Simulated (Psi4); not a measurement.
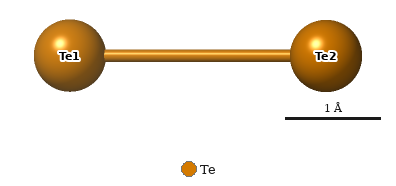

**Figure 1.** The starting structure (ball-and-stick view, seen at a tilt; atoms are numbered from 1 in the order of the input). Bond lengths as drawn: Te–Te 2.73 Å.

Te2 (charge −1): geometry relaxation (part 1 of 4)

System: Te2, charge −1, multiplicity 2.
Method: HF/def2-TZVPP, UHF, core potentials def2 (Psi4 1.11).

The geometry comes from this level: GFN2-xTB.

## Input file (input.inp)
```
memory 1.6 GB

molecule geom {
  -1 2
  Te     1.004330     0.341480     0.859060
  Te    -1.004330    -0.341480    -0.859060
  symmetry c1
}

set basis def2-TZVPP
set reference uhf
set puream true
set scf_type pk
set g_convergence gau_tight
set geom_maxiter 50
set maxiter 150

energy_value, wavefunction = optimize("hf", return_wfn=True)
```

Hardware: 1 thread of Intel Xeon (Sapphire Rapids), 16 GiB of memory available, shared host.

Run as:
```bash
psi4 -i input.inp -o input.out -n 1
```

## Output
```
Psi4 1.11 release

gradient() will perform analytic gradient computation.

   => Loading Basis Set <=

    Name: DEF2-TZVPP
    Role: ORBITAL
    Keyword: BASIS

    !!!  WARNING: ECP capability is in beta. Please check occupations closely.  !!!

         ---------------------------------------------------------
                                   SCF
                              UHF Reference
                        1 Threads,   1525 MiB Core
         ---------------------------------------------------------

  ==> Geometry <==

    Molecular point group: c1
    Full point group: D_inf_h

    Geometry (in Angstrom), charge = -1, multiplicity = 2:

       Center              X                  Y                   Z               Mass
    ------------   -----------------  -----------------  -----------------  -----------------
         TE           1.365017004619     0.000000000000     0.000000000000   129.906222748000
         TE          -1.365017004619    -0.000000000000    -0.000000000000   129.906222748000

  Running in c1 symmetry.

  Rotational constants: A = ************  B =      0.03482  C =      0.03482 [cm^-1]
  Rotational constants: A = ************  B =   1043.95343  C =   1043.95343 [MHz]
  Nuclear repulsion =  111.649185436674173

  Charge       = -1
  Multiplicity = 2
  Electrons    = 49
  Nalpha       = 25
  Nbeta        = 24

  ==> Algorithm <==

  SCF Algorithm Type is PK.
  DIIS enabled.
  MOM disabled.
  Fractional occupation disabled.
  Guess Type is SAD.
  Energy threshold   = 1.00e-08
  Density threshold  = 1.00e-08
  Integral threshold = 1.00e-12

  ==> Primary Basis <==

  Basis Set: DEF2-TZVPP
    Blend: DEF2-TZVPP
    Number of shells: 32
    Number of basis functions: 100
    Number of Cartesian functions: 118
    Spherical Harmonics?: true
    Max angular momentum: 3

  Core potential: DEF2-TZVPP
    Number of shells: 8
    Number of ECP primitives: 36
    Number of ECP core electrons: 56
    Max angular momentum: 3

  ==> Integral Setup <==

  Using in-core PK algorithm.
   Calculation information:
      Number of atoms:                   2
      Number of AO shells:              32
      Number of primitives:             60
      Number of atomic orbitals:       118
      Number of basis functions:       100

      Integral cutoff                 1.00e-12
      Number of threads:                 1

  Performing in-core PK
  Using 25507550 doubles for integral storage.
  We computed 123753 shell quartets total.
  Whereas there are 139656 unique shell quartets.

  ==> DiskJK: Disk-Based J/K Matrices <==

    J tasked:                  Yes
    K tasked:                  Yes
    wK tasked:                  No
    Memory [MiB]:             1144
    Schwarz Cutoff:          1E-12

  Minimum eigenvalue in the overlap matrix is 3.7540726490E-03.
  Reciprocal condition number of the overlap matrix is 9.3879675579E-04.
    Using symmetric orthogonalization.

  ==> Pre-Iterations <==

  SCF Guess: Superposition of Atomic Densities via on-the-fly atomic UHF (no occupation information).

   -------------------------
    Irrep   Nso     Nmo
   -------------------------
     A        100     100
   -------------------------
    Total     100     100
   -------------------------

  ==> Iterations <==

                        Total Energy        Delta E     RMS |[F,P]|

   @UHF iter SAD:  -529.65071384404212   -5.29651e+02   0.00000e+00
   @UHF iter   1:  -533.59594927634942   -3.94524e+00   9.48241e-03 DIIS/ADIIS
   @UHF iter   2:  -533.95533373176272   -3.59384e-01   7.07981e-03 DIIS/ADIIS
   @UHF iter   3:  -534.09127247957804   -1.35939e-01   7.41109e-04 DIIS/ADIIS
   @UHF iter   4:  -534.09311271414890   -1.84023e-03   2.97336e-04 DIIS/ADIIS
   @UHF iter   5:  -534.09355026336527   -4.37549e-04   6.11357e-05 DIIS
   @UHF iter   6:  -534.09362765676281   -7.73934e-05   1.87628e-05 DIIS
   @UHF iter   7:  -534.09363609855473   -8.44179e-06   4.79880e-06 DIIS
   @UHF iter   8:  -534.09363662656290   -5.28008e-07   1.43404e-06 DIIS
   @UHF iter   9:  -534.09363671266703   -8.61041e-08   9.73750e-07 DIIS
   @UHF iter  10:  -534.09363676644136   -5.37743e-08   8.32586e-07 DIIS
   @UHF iter  11:  -534.09363684217590   -7.57345e-08   6.56154e-07 DIIS
   @UHF iter  12:  -534.09363692208979   -7.99139e-08   4.08566e-07 DIIS
   @UHF iter  13:  -534.09363695908212   -3.69923e-08   9.85260e-08 DIIS
   @UHF iter  14:  -534.09363696001355   -9.31436e-10   3.84866e-08 DIIS
   @UHF iter  15:  -534.09363696006312   -4.95675e-11   1.00411e-08 DIIS
   @UHF iter  16:  -534.09363696006562   -2.50111e-12   2.37995e-09 DIIS
  Energy and wave function converged.

  ==> Post-Iterations <==

   @Spin Contamination Metric:   2.924572113E-02
   @S^2 Expected:                7.500000000E-01
   @S^2 Observed:                7.792457211E-01
   @S   Expected:                5.000000000E-01
   @S   Observed:                5.000000000E-01

    Orbital Energies [Eh]
    ---------------------

    Alpha Occupied:

       1A     -6.918368     2A     -6.918340     3A     -4.888464
       4A     -4.888420     5A     -4.886765     6A     -4.886463
       7A     -4.877732     8A     -4.877689     9A     -1.749113
      10A     -1.746424    11A     -1.743935    12A     -1.743328
      13A     -1.737794    14A     -1.735393    15A     -1.735332
      16A     -1.735178    17A     -1.733557    18A     -1.731953
      19A     -0.638952    20A     -0.527593    21A     -0.199088
      22A     -0.193604    23A     -0.171471    24A     -0.126800
      25A     -0.094310

    Alpha Virtual:

      26A      0.206333    27A      0.371810    28A      0.380847
      29A      0.386173    30A      0.397625    31A      0.411833
      32A      0.425179    33A      0.469524    34A      0.485548
      35A      0.487182    36A      0.488298    37A      0.535019
      38A      0.563740    39A      0.564490    40A      0.656712
      41A      0.698163    42A      0.707439    43A      0.715974
      44A      0.963556    45A      1.130887    46A      1.148479
      47A      1.156294    48A      1.186269    49A      1.189975
      50A      1.239961    51A      1.240070    52A      1.256845
      53A      1.256858    54A      1.312481    55A      1.312804
      56A      1.366176    57A      1.375321    58A      1.383426
      59A      1.390005    60A      1.394717    61A      1.502861
      62A      1.533315    63A      1.552686    64A      1.783955
      65A      1.783972    66A      1.801865    67A      1.826773
      68A      1.829879    69A      1.831754    70A      1.847411
      71A      1.882986    72A      1.898691    73A      1.991836
      74A      1.998796    75A      3.396117    76A      3.405241
      77A      3.420646    78A      3.421271    79A      3.452437
      80A      3.452473    81A      3.460961    82A      3.460964
      83A      3.472279    84A      3.490759    85A      3.490800
      86A      3.613183    87A      3.623061    88A      3.841172
      89A      4.328541    90A      4.520756    91A     39.572298
      92A     39.577354    93A     39.602551    94A     39.607627
      95A     39.666386    96A     39.741729    97A     41.538982
      98A     41.738190    99A    105.305329   100A    105.345672

    Beta Occupied:

       1A     -6.914918     2A     -6.914884     3A     -4.886612
       4A     -4.886298     5A     -4.878805     6A     -4.878755
       7A     -4.877374     8A     -4.877329     9A     -1.746259
      10A     -1.742529    11A     -1.739736    12A     -1.739205
      13A     -1.737703    14A     -1.735231    15A     -1.731070
      16A     -1.730656    17A     -1.730643    18A     -1.729944
      19A     -0.606507    20A     -0.475427    21A     -0.184707
      22A     -0.164813    23A     -0.102732    24A     -0.083755

    Beta Virtual:

      25A      0.151125    26A      0.215137    27A      0.373740
      28A      0.386458    29A      0.398732    30A      0.398798
      31A      0.427724    32A      0.440542    33A      0.485265
      34A      0.502530    35A      0.507189    36A      0.507397
      37A      0.541435    38A      0.596011    39A      0.596052
      40A      0.670880    41A      0.714990    42A      0.717558
      43A      0.726432    44A      0.970433    45A      1.150346
      46A      1.151294    47A      1.168062    48A      1.198852
      49A      1.198870    50A      1.260192    51A      1.260193
      52A      1.278456    53A      1.278457    54A      1.325861
      55A      1.325957    56A      1.385867    57A      1.387312
      58A      1.393841    59A      1.397684    60A      1.401386
      61A      1.506074    62A      1.554627    63A      1.555724
      64A      1.803754    65A      1.803800    66A      1.811235
      67A      1.846103    68A      1.846126    69A      1.848381
      70A      1.848572    71A      1.899330    72A      1.899709
      73A      1.997556    74A      2.003686    75A      3.398055
      76A      3.405443    77A      3.422176    78A      3.422551
      79A      3.454927    80A      3.454942    81A      3.463758
      82A      3.463759    83A      3.473243    84A      3.492637
      85A      3.492664    86A      3.616038    87A      3.623252
      88A      3.842543    89A      4.334161    90A      4.526194
      91A     39.576526    92A     39.577523    93A     39.606777
      94A     39.607801    95A     39.666477    96A     39.741842
      97A     41.540268    98A     41.739450    99A    105.305442
     100A    105.345783

    Final Occupation by Irrep:
              A
    DOCC [    24 ]
    SOCC [     1 ]
    NA   [    25 ]
    NB   [    24 ]

  @UHF Final Energy:  -534.09363696006562

   => Energetics <=

    Nuclear Repulsion Energy =            111.6491854366741734
    One-Electron Energy =               -1166.9036862940063202
    Two-Electron Energy =                 521.1608638972666085
    Total Energy =                       -534.0936369600656235

  UHF NO Occupations:
  HONO-2 :   23  A 1.9982033
  HONO-1 :   24  A 1.9892382
  HONO-0 :   25  A 1.0000000
  LUNO+0 :   26  A 0.0107618
  LUNO+1 :   27  A 0.0017967
  LUNO+2 :   28  A 0.0016097
  LUNO+3 :   29  A 0.0001977

Computation Completed

Properties will be evaluated at   0.000000,   0.000000,   0.000000 [a0]

Properties computed using the SCF density matrix

 Multipole Moments:

 ------------------------------------------------------------------------------------
     Multipole            Electronic (a.u.)      Nuclear  (a.u.)        Total (a.u.)
 ------------------------------------------------------------------------------------

 L = 1.  Multiply by 2.5417464519 to convert [e a0] to [Debye]
 Dipole X            :         -0.0000000            0.0000000           -0.0000000
 Dipole Y            :         -0.0000000            0.0000000           -0.0000000
 Dipole Z            :         -0.0000000            0.0000000           -0.0000000
 Magnitude           :                                                    0.0000000

 ------------------------------------------------------------------------------------

	total time  =          4 seconds =       0.07 minutes

         ------------------------------------------------------------
                                   SCF GRAD
         ------------------------------------------------------------

  ==> Geometry <==

    Molecular point group: c1
    Full point group: D_inf_h

    Geometry (in Angstrom), charge = -1, multiplicity = 2:

       Center              X                  Y                   Z               Mass
    ------------   -----------------  -----------------  -----------------  -----------------
         TE           1.365017004619     0.000000000000     0.000000000000   129.906222748000
         TE          -1.365017004619    -0.000000000000    -0.000000000000   129.906222748000

  Nuclear repulsion =  111.649185436674173

  ==> Basis Set <==

  Basis Set: DEF2-TZVPP
    Blend: DEF2-TZVPP
    Number of shells: 32
    Number of basis functions: 100
    Number of Cartesian functions: 118
    Spherical Harmonics?: true
    Max angular momentum: 3

  Core potential: DEF2-TZVPP
    Number of shells: 8
    Number of ECP primitives: 36
    Number of ECP core electrons: 56
    Max angular momentum: 3

  ==> DirectJKGrad: Integral-Direct SCF Gradients <==

    Gradient:                    1
    J tasked:                  Yes
    K tasked:                  Yes
    wK tasked:                  No
    Integrals threads:           1
    Schwarz Cutoff:          1E-12

  -Total Gradient:
     Atom            X                  Y                   Z
    ------   -----------------  -----------------  -----------------
       1        0.017592918925    -0.000000000043     0.000000000902
       2       -0.017592918925     0.000000000043    -0.000000000902

	total time  =         10 seconds =       0.17 minutes

    			-----------------------------------------

    			 OPTKING 3.0: for geometry optimizations

    			        with contributions from

    			-----------------------------------------

	                            ===> Fragment 1 <==

	 Z (Atomic Numbers)          Masses                          Geom
	      52.000000            129.906223         2.57950830  0.00000000  0.00000000
	      52.000000            129.906223        -2.57950830 -0.00000000 -0.00000000

	 - Coordinate -           - BOHR/RAD -       - ANG/DEG -
	 R(1,2)           =         5.159017           2.730034

	        --- Internal Coordinate Step in ANG or DEG, aJ/ANG or AJ/DEG ---
	-------------------------------------------------------------------------------
	           Coordinate      Previous         Force          Change          New
	           ----------      --------        ------          ------        ------
	               R(1,2)       2.73003       -0.14494       -0.14642       2.58361
	-------------------------------------------------------------------------------

	                                 ==> Convergence Check <==

	Measures of convergence in internal coordinates in au.

	Criteria marked as inactive (o), active & met (*), and active & unmet ( ).

	----------------------------------------------------------------------------------------------~
	   Step    Total Energy     Delta E     Max Force     RMS Force      Max Disp      RMS Disp   ~
	----------------------------------------------------------------------------------------------~
	  Convergence Criteria              o    1.50e-05 *    1.00e-05 *    6.00e-05 *    4.00e-05 *~
	----------------------------------------------------------------------------------------------~
	     1    -534.09363696   -5.34e+02 o    1.76e-02      1.76e-02      2.77e-01      2.77e-01    ~
	----------------------------------------------------------------------------------------------

Next Geometry in Ang
	Fragment 1 (Ang)

	   Te   1.2918066417   0.0000000000   0.0000000000
	   Te  -1.2918066417  -0.0000000000  -0.0000000000

    Structure for next step:
    Molecular point group: c1
    Full point group: D_inf_h

    Geometry (in Angstrom), charge = -1, multiplicity = 2:

    TE           1.291806641683     0.000000000000     0.000000000000
    TE          -1.291806641683    -0.000000000000    -0.000000000000

gradient() will perform analytic gradient computation.

  ==> Geometry <==

    Molecular point group: c1
    Full point group: D_inf_h

    Geometry (in Angstrom), charge = -1, multiplicity = 2:

       Center              X                  Y                   Z               Mass
    ------------   -----------------  -----------------  -----------------  -----------------
         TE           1.291806641683     0.000000000000     0.000000000000   129.906222748000
         TE          -1.291806641683    -0.000000000000    -0.000000000000   129.906222748000

  Running in c1 symmetry.

  Rotational constants: A = ************  B =      0.03888  C =      0.03888 [cm^-1]
  Rotational constants: A = ************  B =   1165.63404  C =   1165.63404 [MHz]
  Nuclear repulsion =  117.976662880725030

  Charge       = -1
  Multiplicity = 2
  Electrons    = 49
  Nalpha       = 25
  Nbeta        = 24

  ==> Algorithm <==

  SCF Algorithm Type is PK.
  DIIS enabled.
  MOM disabled.
  Fractional occupation disabled.
  Guess Type is READ.
  Energy threshold   = 1.00e-08
  Density threshold  = 1.00e-08
  Integral threshold = 1.00e-12

   => Loading Basis Set <=

    Name: DEF2-TZVPP
    Role: ORBITAL
    Keyword: BASIS

    !!!  WARNING: ECP capability is in beta. Please check occupations closely.  !!!

  Reading orbitals from file scr/input.geom.3152.180.npy, no projection.

  ==> Integral Setup <==

  Using in-core PK algorithm.
   Calculation information:
      Number of atoms:                   2
      Number of AO shells:              32
      Number of primitives:             60
      Number of atomic orbitals:       118
      Number of basis functions:       100

      Integral cutoff                 1.00e-12
      Number of threads:                 1

  Performing in-core PK
  Using 25507550 doubles for integral storage.
  We computed 126509 shell quartets total.
  Whereas there are 139656 unique shell quartets.

  ==> DiskJK: Disk-Based J/K Matrices <==

    J tasked:                  Yes
    K tasked:                  Yes
    wK tasked:                  No
    Memory [MiB]:             1144
    Schwarz Cutoff:          1E-12

  Minimum eigenvalue in the overlap matrix is 3.1287044440E-03.
  Reciprocal condition number of the overlap matrix is 7.6217790091E-04.
    Using symmetric orthogonalization.

  ==> Pre-Iterations <==

  SCF Guess: Orbitals guess was supplied from a previous computation.

   -------------------------------------------------------
    Irrep   Nso     Nmo     Nalpha   Nbeta   Ndocc  Nsocc
   -------------------------------------------------------
     A        100     100      25      24      24       1
   -------------------------------------------------------
    Total     100     100      25      24      24       1
   -------------------------------------------------------

  ==> Iterations <==

                        Total Energy        Delta E     RMS |[F,P]|
```

The Psi4 run behind this (2 atoms in its input, 3 SCF iterations) took 88 s (wall time) on one thread of Intel Xeon Platinum 8488C (Sapphire Rapids). The machine was shared with other jobs, which can slow a run.
